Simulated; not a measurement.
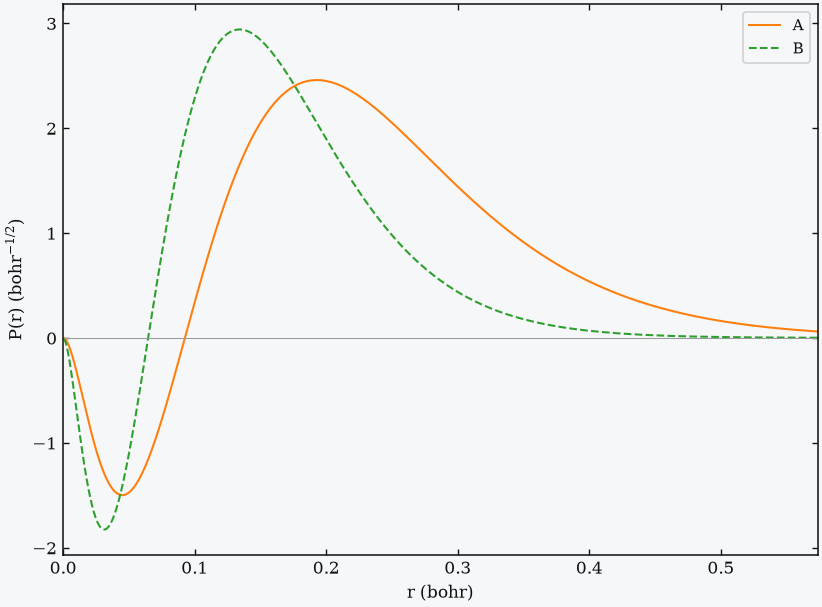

Two nuclei with the same 19 electrons, [Ar] 4s1, were computed: Pu⁷⁵⁺; Tm⁵⁰⁺. Method: Dirac Kohn-Sham, PBE, spin-unpolarised, spherical densities, finite nucleus; computed with the in-house radial solver.

The plot shows P(r) = r R(r) of the 3p3/2 orbital in both runs (large components where relativistic).

> Assign A and B.

A is Tm⁵⁰⁺ (⟨r⟩ = 0.205 bohr, eigenvalue −4690 eV); B is Pu⁷⁵⁺ (⟨r⟩ = 0.141 bohr, eigenvalue −10.05 keV). The larger nuclear charge pulls the orbital in.

Cost: two timed runs behind this needed 0.09 s of wall time each, on one thread (processor not recorded).
